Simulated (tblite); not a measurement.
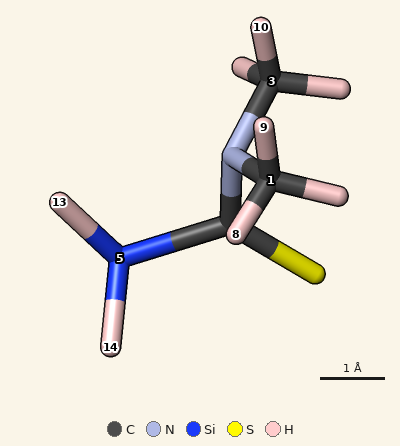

*The input geometry (stick view, seen at a tilt; atoms are numbered from 1 in the order of the input).*

Bond lengths as drawn: C–H 1.09 to 1.10 Å, C–N 1.42 to 1.45 Å, C–S 1.63 Å, C–Si 1.90 Å and H–Si 1.46 Å.

## Saddle-point search of C₃H₉NSSi

The run: saddle-point search of C₃H₉NSSi. Method and program: GFN2-xTB saddle search (eigenvector following) and harmonic vibrations, gas phase (tblite 0.8.0).

What the program printed:
```
step      E/eV     max force
  0    -513.47940   0.0378
  1    -513.47774   0.1010
  2    -513.47863   0.0341
  3    -513.47833   0.0506
  4    -513.47847   0.0211
  5    -513.47861   0.0282
  6    -513.47920   0.0424
  7    -513.47974   0.0838
  8    -513.47964   0.0107
  9    -513.48015   0.0228
 10    -513.48076   0.0273
 11    -513.48150   0.0164
 12    -513.48252   0.0434
 13    -513.48195   0.0082
 14    -513.48258   0.0151
 15    -513.48327   0.0177
 16    -513.48401   0.0117
 17    -513.48506   0.0279
 18    -513.48619   0.0330
 19    -513.48740   0.0342
 20    -513.48865   0.0341
 21    -513.48998   0.0203
 22    -513.49166   0.0511
 23    -513.49073   0.0111
 24    -513.49173   0.0190
 25    -513.49273   0.0217
 26    -513.49374   0.0148
 27    -513.49504   0.0318
 28    -513.49628   0.0385
 29    -513.49744   0.0389
 30    -513.49848   0.0381
 31    -513.49966   0.0378
 32    -513.50014   0.0881
 33    -513.50023   0.0145
 34    -513.50064   0.0341
 35    -513.50046   0.0041
 36    -513.50070   0.0064
 37    -513.50085   0.0132
 38    -513.50093   0.0130
 39    -513.50095   0.0014
lowest wavenumbers (cm-1): -133.2 81.4 129.3 169.4 202.0 211.4
```

Trajectory as extended XYZ (Å, eV, eV/Å), 12 frames, from step=0 to step=39:
```
15
Properties=species:S:1:pos:R:3:forces:R:3 step=0 energy=-513.47940
C    -0.9506    1.2764    0.7385   -0.0010   0.0140   0.0040
N    -0.3551   -0.0040    0.3993    0.0010  -0.0160   0.0030
C    -1.3466   -1.0626    0.3075    0.0130   0.0040  -0.0080
C     0.4452    0.0650   -0.7694   -0.0010   0.0040   0.0060
Si    2.2837   -0.3465   -0.5052    0.0000  -0.0120  -0.0030
S    -0.1300    0.5516   -2.2154   -0.0060   0.0350   0.0130
H    -1.6698    1.6292   -0.0120   -0.0110  -0.0090  -0.0080
H    -0.1514    2.0111    0.8371   -0.0260   0.0070  -0.0060
H    -1.4553    1.1731    1.6982   -0.0110   0.0110  -0.0070
H    -1.8016   -1.1981    1.2876   -0.0040   0.0050   0.0140
H    -2.1332   -0.8347   -0.4258    0.0210  -0.0110  -0.0090
H    -0.8526   -1.9882    0.0146    0.0220   0.0030   0.0140
H     2.4416   -0.6759    0.9068    0.0020  -0.0090  -0.0030
H     3.0250    0.8583   -0.8786    0.0140  -0.0190   0.0060
H     2.6506   -1.4547   -1.3831   -0.0120  -0.0060  -0.0170
15
Properties=species:S:1:pos:R:3:forces:R:3 step=3 energy=-513.47833
C    -0.9371    1.2707    0.7550    0.0010   0.0010   0.0020
N    -0.3534   -0.0162    0.4148   -0.0080   0.0000  -0.0170
C    -1.3606   -1.0577    0.2981   -0.0190  -0.0210   0.0090
C     0.4460    0.0653   -0.7557   -0.0140   0.0050  -0.0170
Si    2.2921   -0.3221   -0.5081   -0.0020  -0.0040  -0.0020
S    -0.1591    0.4708   -2.2154    0.0160  -0.0030   0.0290
H    -1.6500    1.6258   -0.0016    0.0000  -0.0020   0.0000
H    -0.1351    2.0014    0.8548   -0.0020   0.0010  -0.0010
H    -1.4492    1.1746    1.7115   -0.0010   0.0010  -0.0010
H    -1.8738   -1.1513    1.2559    0.0230   0.0020  -0.0450
H    -2.0996   -0.8442   -0.4885    0.0320  -0.0140   0.0350
H    -0.8623   -2.0006    0.0686   -0.0250   0.0340   0.0090
H     2.4657   -0.6806    0.8950   -0.0010   0.0000  -0.0050
H     3.0388    0.8814   -0.8716    0.0010  -0.0020   0.0020
H     2.6375   -1.4173   -1.4127   -0.0010   0.0030   0.0020
15
Properties=species:S:1:pos:R:3:forces:R:3 step=7 energy=-513.47974
C    -0.9241    1.2861    0.7214    0.0000  -0.0010   0.0000
N    -0.3521   -0.0135    0.4111    0.0000  -0.0010  -0.0040
C    -1.3663   -1.0520    0.3343    0.0000   0.0030   0.0020
C     0.4384    0.0303   -0.7674    0.0010   0.0020  -0.0030
Si    2.2889   -0.3255   -0.5082    0.0560  -0.0040  -0.0030
S    -0.1782    0.3803   -2.2358    0.0000  -0.0030   0.0060
H    -1.6420    1.6244   -0.0383    0.0010  -0.0010   0.0010
H    -0.1170    2.0146    0.7933   -0.0020  -0.0020  -0.0010
H    -1.4279    1.2199    1.6849    0.0020   0.0010  -0.0040
H    -1.8684   -1.1165    1.2988    0.0020   0.0010  -0.0020
H    -2.1121   -0.8568   -0.4485    0.0010   0.0000   0.0020
H    -0.8769   -2.0028    0.1254    0.0000   0.0020   0.0020
H     2.4279   -0.8778    0.8384   -0.0030   0.0220  -0.0650
H     2.9964    0.9513   -0.6576   -0.0390  -0.0730   0.0130
H     2.7134   -1.2621   -1.5517   -0.0190   0.0540   0.0560
15
Properties=species:S:1:pos:R:3:forces:R:3 step=10 energy=-513.48076
C    -0.9220    1.2888    0.7153    0.0000   0.0000   0.0000
N    -0.3511   -0.0124    0.4100    0.0000   0.0000  -0.0010
C    -1.3659   -1.0507    0.3405    0.0000   0.0010   0.0010
C     0.4369    0.0251   -0.7704    0.0000   0.0000  -0.0010
Si    2.2876   -0.3266   -0.5082    0.0180  -0.0010  -0.0010
S    -0.1830    0.3665   -2.2392    0.0000  -0.0020   0.0020
H    -1.6414    1.6237   -0.0444    0.0000   0.0000   0.0000
H    -0.1145    2.0173    0.7819    0.0000  -0.0010  -0.0010
H    -1.4236    1.2274    1.6801    0.0010   0.0010  -0.0020
H    -1.8665   -1.1098    1.3059    0.0010   0.0010   0.0000
H    -2.1127   -0.8595   -0.4422    0.0000   0.0000   0.0010
H    -0.8772   -2.0029    0.1360    0.0000   0.0010   0.0010
H     2.4217   -0.9110    0.8226   -0.0010   0.0050  -0.0220
H     2.9862    0.9557   -0.6181   -0.0130  -0.0230   0.0070
H     2.7255   -1.2314   -1.5699   -0.0050   0.0190   0.0160
15
Properties=species:S:1:pos:R:3:forces:R:3 step=14 energy=-513.48258
C    -0.9171    1.2959    0.6995    0.0000   0.0000  -0.0010
N    -0.3487   -0.0094    0.4075    0.0000   0.0000  -0.0010
C    -1.3646   -1.0477    0.3565    0.0000   0.0010   0.0010
C     0.4332    0.0121   -0.7775    0.0000   0.0000  -0.0010
Si    2.2844   -0.3298   -0.5083    0.0090   0.0000   0.0000
S    -0.1943    0.3323   -2.2476    0.0000  -0.0020   0.0010
H    -1.6402    1.6219   -0.0606    0.0000   0.0000  -0.0010
H    -0.1089    2.0246    0.7531    0.0000   0.0000  -0.0020
H    -1.4140    1.2468    1.6675    0.0010   0.0010  -0.0010
H    -1.8602   -1.0944    1.3252    0.0010   0.0010   0.0010
H    -2.1152   -0.8656   -0.4246    0.0000   0.0000   0.0010
H    -0.8777   -2.0028    0.1612    0.0000   0.0000   0.0020
H     2.4056   -0.9959    0.7843   -0.0010   0.0000  -0.0120
H     2.9616    0.9679   -0.5189   -0.0070  -0.0120   0.0060
H     2.7560   -1.1558   -1.6174   -0.0020   0.0110   0.0070
15
Properties=species:S:1:pos:R:3:forces:R:3 step=17 energy=-513.48506
C    -0.9120    1.3040    0.6814    0.0000   0.0000  -0.0010
N    -0.3455   -0.0052    0.4041    0.0000  -0.0010  -0.0020
C    -1.3616   -1.0441    0.3745    0.0000   0.0010   0.0010
C     0.4290   -0.0012   -0.7863    0.0000   0.0000  -0.0010
Si    2.2800   -0.3338   -0.5082    0.0170   0.0010   0.0010
S    -0.2077    0.2954   -2.2572    0.0000  -0.0030   0.0020
H    -1.6399    1.6193   -0.0786    0.0000   0.0000  -0.0010
H    -0.1036    2.0334    0.7196    0.0000   0.0000  -0.0020
H    -1.4027    1.2686    1.6531    0.0010   0.0010  -0.0020
H    -1.8509   -1.0773    1.3470    0.0010   0.0010   0.0000
H    -2.1174   -0.8728   -0.4041    0.0000   0.0000   0.0020
H    -0.8761   -2.0019    0.1892    0.0000   0.0010   0.0020
H     2.3873   -1.0901    0.7359   -0.0020   0.0050  -0.0220
H     2.9322    0.9737   -0.4058   -0.0130  -0.0240   0.0060
H     2.7889   -1.0683   -1.6645   -0.0050   0.0170   0.0160
15
Properties=species:S:1:pos:R:3:forces:R:3 step=21 energy=-513.48998
C    -0.9053    1.3177    0.6511    0.0000   0.0010  -0.0010
N    -0.3391    0.0037    0.3973    0.0000   0.0000  -0.0010
C    -1.3530   -1.0376    0.4037    0.0000   0.0010   0.0010
C     0.4222   -0.0188   -0.8018    0.0000   0.0000  -0.0010
Si    2.2716   -0.3410   -0.5078    0.0120   0.0010   0.0020
S    -0.2303    0.2407   -2.2723   -0.0010  -0.0030   0.0010
H    -1.6427    1.6139   -0.1075    0.0000   0.0000  -0.0010
H    -0.0984    2.0496    0.6632    0.0000   0.0000  -0.0030
H    -1.3848    1.3038    1.6290    0.0010   0.0020  -0.0020
H    -1.8307   -1.0500    1.3824    0.0010   0.0010   0.0010
H    -2.1182   -0.8854   -0.3696    0.0000  -0.0010   0.0020
H    -0.8678   -1.9984    0.2341    0.0000   0.0010   0.0020
H     2.3587   -1.2369    0.6417   -0.0010   0.0030  -0.0170
H     2.8797    0.9597   -0.2211   -0.0100  -0.0170   0.0050
H     2.8383   -0.9209   -1.7225   -0.0030   0.0130   0.0110
15
Properties=species:S:1:pos:R:3:forces:R:3 step=24 energy=-513.49173
C    -0.9037    1.3224    0.6409    0.0000   0.0010  -0.0010
N    -0.3368    0.0073    0.3949    0.0000   0.0000  -0.0010
C    -1.3492   -1.0353    0.4135    0.0000   0.0010   0.0010
C     0.4200   -0.0236   -0.8070    0.0000   0.0000  -0.0010
Si    2.2685   -0.3437   -0.5076    0.0100   0.0010   0.0020
S    -0.2377    0.2239   -2.2770   -0.0010  -0.0030   0.0010
H    -1.6445    1.6117   -0.1170    0.0000   0.0000  -0.0010
H    -0.0978    2.0555    0.6440    0.0000   0.0000  -0.0030
H    -1.3793    1.3155    1.6208    0.0010   0.0020  -0.0020
H    -1.8230   -1.0408    1.3942    0.0010   0.0010   0.0010
H    -2.1178   -0.8899   -0.3578    0.0000  -0.0010   0.0020
H    -0.8635   -1.9968    0.2492    0.0010   0.0010   0.0020
H     2.3499   -1.2841    0.6064   -0.0010   0.0020  -0.0150
H     2.8612    0.9490   -0.1600   -0.0090  -0.0160   0.0050
H     2.8537   -0.8710   -1.7372   -0.0030   0.0120   0.0100
15
Properties=species:S:1:pos:R:3:forces:R:3 step=28 energy=-513.49628
C    -0.9008    1.3358    0.6121    0.0000   0.0010  -0.0010
N    -0.3302    0.0184    0.3880   -0.0010  -0.0010  -0.0020
C    -1.3369   -1.0284    0.4407    0.0000   0.0020   0.0010
C     0.4144   -0.0347   -0.8212    0.0000   0.0010  -0.0010
Si    2.2598   -0.3515   -0.5068    0.0240   0.0010   0.0070
S    -0.2574    0.1798   -2.2895    0.0000  -0.0030   0.0020
H    -1.6520    1.6045   -0.1432    0.0010  -0.0010   0.0000
H    -0.0988    2.0729    0.5891   -0.0010  -0.0010  -0.0020
H    -1.3646    1.3484    1.5976    0.0010   0.0020  -0.0030
H    -1.7991   -1.0157    1.4269    0.0010   0.0010   0.0000
H    -2.1153   -0.9028   -0.3243    0.0010  -0.0010   0.0030
H    -0.8486   -1.9908    0.2907    0.0010   0.0010   0.0020
H     2.3268   -1.4100    0.4990   -0.0010   0.0180  -0.0270
H     2.8086    0.9052    0.0078   -0.0150  -0.0350  -0.0060
H     2.8943   -0.7309   -1.7670   -0.0100   0.0140   0.0270
15
Properties=species:S:1:pos:R:3:forces:R:3 step=31 energy=-513.49966
C    -0.9016    1.3496    0.5833    0.0000   0.0000  -0.0010
N    -0.3243    0.0314    0.3826   -0.0020  -0.0010  -0.0010
C    -1.3232   -1.0207    0.4682    0.0000   0.0010   0.0000
C     0.4101   -0.0423   -0.8320    0.0000   0.0010   0.0000
Si    2.2524   -0.3605   -0.5060    0.0240   0.0000   0.0090
S    -0.2732    0.1413   -2.2988    0.0010  -0.0020   0.0020
H    -1.6627    1.5957   -0.1697    0.0010  -0.0010   0.0010
H    -0.1052    2.0914    0.5343   -0.0010  -0.0010  -0.0010
H    -1.3547    1.3817    1.5733    0.0010   0.0010  -0.0020
H    -1.7753   -0.9896    1.4587    0.0010   0.0010  -0.0010
H    -2.1101   -0.9168   -0.2911    0.0010   0.0000   0.0020
H    -0.8300   -1.9829    0.3340    0.0000   0.0020   0.0010
H     2.3115   -1.5249    0.3768    0.0000   0.0240  -0.0240
H     2.7570    0.8381    0.1664   -0.0130  -0.0330  -0.0130
H     2.9294   -0.5914   -1.7799   -0.0120   0.0080   0.0270
15
Properties=species:S:1:pos:R:3:forces:R:3 step=35 energy=-513.50046
C    -0.9033    1.3545    0.5732    0.0000   0.0000   0.0000
N    -0.3229    0.0363    0.3816    0.0000   0.0000   0.0000
C    -1.3185   -1.0176    0.4781    0.0000   0.0000   0.0000
C     0.4092   -0.0444   -0.8339    0.0000   0.0000   0.0000
Si    2.2507   -0.3640   -0.5059   -0.0020   0.0000  -0.0010
S    -0.2768    0.1291   -2.3005    0.0000  -0.0010   0.0000
H    -1.6672    1.5922   -0.1795    0.0000   0.0000  -0.0010
H    -0.1091    2.0981    0.5156    0.0000   0.0000  -0.0010
H    -1.3536    1.3937    1.5642    0.0000   0.0010   0.0000
H    -1.7684   -0.9798    1.4694    0.0000   0.0000   0.0010
H    -2.1077   -0.9221   -0.2800    0.0000   0.0000   0.0000
H    -0.8230   -1.9795    0.3506    0.0000   0.0000   0.0010
H     2.3101   -1.5613    0.3288    0.0000  -0.0040  -0.0010
H     2.7407    0.8074    0.2181    0.0000   0.0010   0.0040
H     2.9396   -0.5425   -1.7799    0.0020   0.0020  -0.0020
15
Properties=species:S:1:pos:R:3:forces:R:3 step=39 energy=-513.50095
C    -0.9065    1.3625    0.5571    0.0000   0.0000   0.0000
N    -0.3209    0.0444    0.3809    0.0000   0.0000   0.0000
C    -1.3116   -1.0125    0.4943    0.0000   0.0000   0.0000
C     0.4081   -0.0479   -0.8357    0.0000   0.0000   0.0000
Si    2.2488   -0.3696   -0.5059    0.0010   0.0000   0.0000
S    -0.2818    0.1081   -2.3024    0.0000   0.0000   0.0000
H    -1.6741    1.5865   -0.1960    0.0000   0.0000   0.0000
H    -0.1158    2.1087    0.4863    0.0000   0.0000   0.0000
H    -1.3532    1.4132    1.5492    0.0000   0.0000   0.0000
H    -1.7586   -0.9633    1.4863    0.0000   0.0000   0.0000
H    -2.1035   -0.9305   -0.2626    0.0000   0.0000   0.0000
H    -0.8123   -1.9738    0.3782    0.0000   0.0000   0.0000
H     2.3102   -1.6194    0.2491    0.0000   0.0010  -0.0010
H     2.7162    0.7558    0.3008    0.0000  -0.0010  -0.0010
H     2.9550   -0.4623   -1.7797   -0.0010   0.0000   0.0010
```

This output came from the following input.

The input:
```
{"job": {"xc": "GFN2-xTB", "basis": "xTB", "kind": "saddle"}, "charge": 0, "multiplicity": 1}
C     -0.950556     1.276375     0.738525
N     -0.355103    -0.004038     0.399279
C     -1.346560    -1.062586     0.307481
C      0.445242     0.064976    -0.769390
Si     2.283688    -0.346548    -0.505212
S     -0.129959     0.551576    -2.215418
H     -1.669811     1.629232    -0.011959
H     -0.151427     2.011122     0.837058
H     -1.455324     1.173140     1.698237
H     -1.801569    -1.198054     1.287568
H     -2.133226    -0.834714    -0.425823
H     -0.852555    -1.988229     0.014585
H      2.441606    -0.675907     0.906830
H      3.024985     0.858346    -0.878634
H      2.650571    -1.454691    -1.383124
```

The first line tells a small driver script what to run in tblite; the rest is the geometry in Å.

Command:
```bash
OMP_NUM_THREADS=1 python <driver script> task.json out
```

Results in brief:

```tsv
quantity	value
outcome	converged
total energy	−513.5009 eV
point group	Cs
hardware	1 CPU thread, shared host
wall time	7.7 s
peak memory	0.2 GiB
```

Hardware: one thread of Intel Xeon Platinum 8488C. The machine was shared with other jobs.
